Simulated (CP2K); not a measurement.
# PM3 run of CH4NOSi (SMILES NC(=O)[SiH2])

What is the energy change on altering one bond length of CH4NOSi at PM3? 

The calculation is run with CP2K 2026.2.

2 further runs of the same task are left out: 2 set aside as unsound or not needed.

### 1 The molecule

CH4NOSi has 8 atoms, charge 0, and is taken as a doublet. As SMILES, `NC(=O)[SiH2]`. Geometry: relaxed at GFN2-xTB.

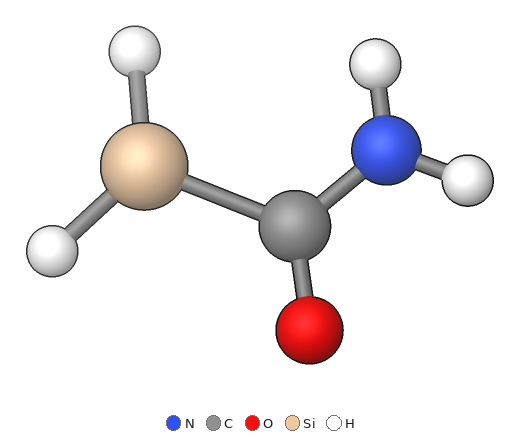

The structure, seen from a chosen angle (nitrogen blue, carbon grey, oxygen red, silicon light orange, hydrogen white).

### 2 Energy and gradient at PM3

mol.inp

```
&GLOBAL
 PROJECT_NAME mol
 RUN_TYPE ENERGY_FORCE
 PRINT_LEVEL MEDIUM
&END GLOBAL

&FORCE_EVAL
 METHOD QUICKSTEP
 &DFT
  CHARGE 0
  MULTIPLICITY 2
  UKS T
  &QS
   METHOD PM3
   EPS_DEFAULT 1.0E-10
   &SE
    &COULOMB
     CUTOFF [angstrom] 50
     RC_RANGE [angstrom] 0
    &END COULOMB
    &EXCHANGE
     CUTOFF [angstrom] 50
     RC_RANGE [angstrom] 0
    &END EXCHANGE
   &END SE
  &END QS
  &POISSON
   PERIODIC NONE
   POISSON_SOLVER ANALYTIC
  &END POISSON
  &SCF
   SCF_GUESS ATOMIC
   EPS_SCF 1.0E-06
   MAX_SCF 80
   ADDED_MOS 2
   &DIAGONALIZATION
    ALGORITHM STANDARD
   &END DIAGONALIZATION
   &MIXING
    METHOD DIRECT_P_MIXING
    ALPHA 0.4
   &END MIXING
  &END SCF
  &PRINT
   &MOMENTS
    PERIODIC F
    REFERENCE COM
    MAX_MOMENT 1
   &END MOMENTS
   &MO ON
    ENERGIES T
    OCCUPATION_NUMBERS T
    NDIGITS 6
    &EACH
     QS_SCF 0
    &END EACH
    ADD_LAST NUMERIC
   &END MO
   &HIRSHFELD OFF
   &END HIRSHFELD
  &END PRINT
 &END DFT
 &SUBSYS
  &CELL
   ABC [angstrom] 13.8 14.8 10.7
   PERIODIC NONE
  &END CELL
  &COORD
   UNIT bohr
   N      0.1811491     2.5586325    -0.3219904
   C      1.2049650     0.2183956    -0.0029858
   O      3.4902108    -0.1186181    -0.0856424
   Si    -0.9855678    -2.4762215     0.6610640
   H      1.3401749     4.0428801    -0.5988164
   H     -1.6861837     2.8678673    -0.2098541
   H     -3.6436943    -2.1151138     0.0458070
   H      0.0989461    -4.9778410     0.5124181
  &END COORD
  &TOPOLOGY
   &CENTER_COORDINATES
   &END CENTER_COORDINATES
  &END TOPOLOGY
 &END SUBSYS
 &PRINT
  &FORCES ON
  &END FORCES
 &END PRINT
&END FORCE_EVAL
```

Command:

```console
$ OMP_NUM_THREADS=1 cp2k.psmp -i mol.inp -o mol.out
```

The program printed:

```text
CP2K| version string:                                       CP2K version 2026.2
[...]
 GLOBAL| Method name                                                        CP2K
[...]
 GLOBAL| Run type                                                   ENERGY_FORCE
[...]
                             - Atoms:                                          8
[...]
                             - Spherical basis functions:                     20
[...]
 Number of electrons:                                                         12
[...]
     1 P_Mix/Diag. 0.40E+00    0.0     0.41542509       -20.6402799009 -2.06E+01
[...]
    29 DIIS/Diag.  0.11E-06    0.0     0.00000029       -25.9866796652 -8.24E-13
  *** SCF run converged in    29 steps ***
  Core-core repulsion energy [eV]:                           1283.18499567088975
  Core Hamiltonian energy [eV]:                             -1113.77819780873642
  Two-electron integral energy [eV]:                        -1753.08062678050555
  Electronic energy [eV]:                                   -1990.31851119898920
  Total energy [eV]:                                         -707.13351552809945
  Atomic reference energy [eV]:                               706.89841446331684
  Heat of formation [kcal/mol]:                                -5.42155977929953
[...]
 SE_DIPOLE| Moment [Debye]          3.21630576      -1.12696093       0.29391686
 SE_DIPOLE| Derivative [a.u.]       0.00000000       0.00000000       0.00000000
 ENERGY| Total FORCE_EVAL ( QS ) energy [hartree]            -25.986679665236302
 FORCES| Atomic forces [hartree/bohr]
 FORCES|   Atom     x               y               z               |f|
 FORCES|      1  2.19803055E-03  3.53482571E-02 -6.88452225E-03   3.60794576E-02
 FORCES|      2 -8.19845132E-03 -4.39043667E-02  7.18890887E-03   4.52381302E-02
 FORCES|      3  9.53744361E-03  1.43650404E-02 -3.42049864E-03   1.75788801E-02
 FORCES|      4 -9.54362441E-04  9.98372716E-03  7.06967560E-03   1.22705309E-02
 FORCES|      5 -1.15753084E-02 -5.17217261E-03  1.85809875E-03   1.28137295E-02
 FORCES|      6  1.18978168E-02 -2.59524703E-03  5.31961557E-05   1.21776919E-02
 FORCES|      7 -4.93450779E-03 -6.08279606E-04 -3.41684531E-03   6.03276082E-03
 FORCES|      8  2.02933897E-03 -7.41695865E-03 -2.44801317E-03   8.06983648E-03
 FORCES| Sum    -7.07767178E-16  3.33066907E-16  2.77555756E-17
 FORCES| Total atomic force                                       7.82712154E-16
[...]
```

Run time: 0.32 s. Hardware: 1 thread of Arm Neoverse V1, shared host.

### 3 The distorted shape at the same level

molecule.inp

```
&GLOBAL
    PROJECT_NAME molecule
    RUN_TYPE ENERGY_FORCE
    PRINT_LEVEL MEDIUM
&END

&FORCE_EVAL
    METHOD QS
    &DFT
        MULTIPLICITY 2
        UNRESTRICTED_KOHN_SHAM T
        # Quickstep
        &QS
            METHOD PM3
            EPS_DEFAULT 1.0E-10
            &SE
                &COULOMB
                    CUTOFF [angstrom] 50
                    RC_RANGE [angstrom] 0
                &END
                &EXCHANGE
                    CUTOFF [angstrom] 50
                    RC_RANGE [angstrom] 0
                &END
            &END
        &END
        # isolated system
        &POISSON
            PERIODIC NONE
            POISSON_SOLVER ANALYTIC
        &END
        &SCF
            SCF_GUESS ATOMIC
            EPS_SCF 1.0E-06
            MAX_SCF 80
            ADDED_MOS 2
            &DIAGONALIZATION
                ALGORITHM STANDARD
            &END
            &MIXING
                METHOD DIRECT_P_MIXING
                ALPHA 0.4
            &END
        &END
        &PRINT
            &MOMENTS
                PERIODIC F
                REFERENCE COM
                MAX_MOMENT 1
            &END
            &MO ON
                ENERGIES T
                OCCUPATION_NUMBERS T
                NDIGITS 6
                &EACH
                    QS_SCF 0
                &END
                ADD_LAST NUMERIC
            &END
            &HIRSHFELD OFF
            &END
        &END
    &END
    # structure
    &SUBSYS
        &CELL
            ABC 14.6 14.8 10.7
            PERIODIC NONE
        &END
        &COORD
            UNIT bohr
            N      1.7759552     2.3419773     0.0471468
            C      2.7997710     0.0017404     0.3661514
            O      5.0850168    -0.3352733     0.2834948
            Si     0.6092383    -2.6928767     1.0302012
            H      2.9349809     3.8262249    -0.2296792
            H     -0.0913777     2.6512121     0.1592831
            H     -3.6436943    -2.1151138     0.0458070
            H      1.6937521    -5.1944962     0.8815553
        &END
        &TOPOLOGY
            &CENTER_COORDINATES
            &END
        &END
    &END
    &PRINT
        &FORCES ON
        &END
    &END
&END
```

Command:

```console
$ OMP_NUM_THREADS=1 cp2k.psmp molecule.inp > molecule.out
```

The program printed:

```text
CP2K| version string:                                       CP2K version 2026.2
[...]
 GLOBAL| Method name                                                        CP2K
[...]
 GLOBAL| Run type                                                   ENERGY_FORCE
[...]
                             - Atoms:                                          8
[...]
                             - Spherical basis functions:                     20
[...]
 Number of electrons:                                                         12
[...]
     1 P_Mix/Diag. 0.40E+00    0.0     0.41682066       -20.6903358195 -2.07E+01
[...]
    34 DIIS/Diag.  0.18E-06    0.0     0.00000051       -25.8920577708 -2.05E-12
  *** SCF run converged in    34 steps ***
  Core-core repulsion energy [eV]:                           1265.40040758743476
  Core Hamiltonian energy [eV]:                             -1111.42411596905663
  Two-electron integral energy [eV]:                        -1717.07002891349657
  Electronic energy [eV]:                                   -1969.95913042580491
  Total energy [eV]:                                         -704.55872283836993
  Atomic reference energy [eV]:                               706.89841446331684
  Heat of formation [kcal/mol]:                                53.95457490379215
[...]
 SE_DIPOLE| Moment [Debye]          2.59908316      -1.08846643       0.63734440
 SE_DIPOLE| Derivative [a.u.]       0.00000000       0.00000000       0.00000000
 ENERGY| Total FORCE_EVAL ( QS ) energy [hartree]            -25.892057770837528
 FORCES| Atomic forces [hartree/bohr]
 FORCES|   Atom     x               y               z               |f|
 FORCES|      1  3.35056039E-03  3.28495045E-02 -6.83710659E-03   3.37203533E-02
 FORCES|      2 -1.40137915E-02 -4.17662643E-02  3.20735530E-04   4.40557608E-02
 FORCES|      3  1.39633429E-02  1.30616353E-02 -1.80787435E-03   1.92054595E-02
 FORCES|      4 -4.67549318E-02  1.69351749E-02  7.66537260E-03   5.03148261E-02
 FORCES|      5 -1.16692119E-02 -4.99616541E-03  2.37183745E-03   1.29134731E-02
 FORCES|      6  1.18697312E-02 -2.78333211E-03  4.95856784E-04   1.22017757E-02
 FORCES|      7  3.91753582E-02 -5.73602561E-03  4.98889921E-03   3.99061373E-02
 FORCES|      8  4.07894240E-03 -7.56452724E-03 -7.19772064E-03   1.12101305E-02
 FORCES| Sum    -2.08166817E-16  7.91033905E-16  4.25007252E-17
 FORCES| Total atomic force                                       8.19069212E-16
[...]
```

It took 0.32 s on 1 thread of Arm Neoverse V1, shared host.

### 4 Outcome

At PM3:

| quantity | value |
| --- | --- |
| first shape: total energy | -25.98668 Eh |
| first shape: dipole moment | 3.42 D |
| first shape: HOMO energy (highest over α and β) | -8.17 eV |
| first shape: LUMO energy (lowest over α and β) | -1.45 eV |
| first shape: heat of formation at this unrelaxed shape | -5.4 kcal/mol |
| first shape: largest force on an atom | 2.326 eV/Å |
| distorted shape: total energy | -25.89206 Eh |
| distorted shape: dipole moment | 2.89 D |
| distorted shape: HOMO energy (highest over α and β) | -8.01 eV |
| distorted shape: LUMO energy (lowest over α and β) | -1.91 eV |
| distorted shape: heat of formation at this unrelaxed shape | 54.0 kcal/mol |
| distorted shape: largest force on an atom | 2.587 eV/Å |
| energy change with the Si4–H7 bond stretched from 1.456 to 2.330 Å | 2.575 eV |

With the Si4–H7 bond stretched from 1.456 to 2.330 Å the energy rises by 2.57 eV (59 kcal/mol). The first shape isn't relaxed at this level, so the change isn't measured from a minimum. The largest force (first shape) is 2.33 eV/Å: the shape isn't a stationary point for this species at this level.
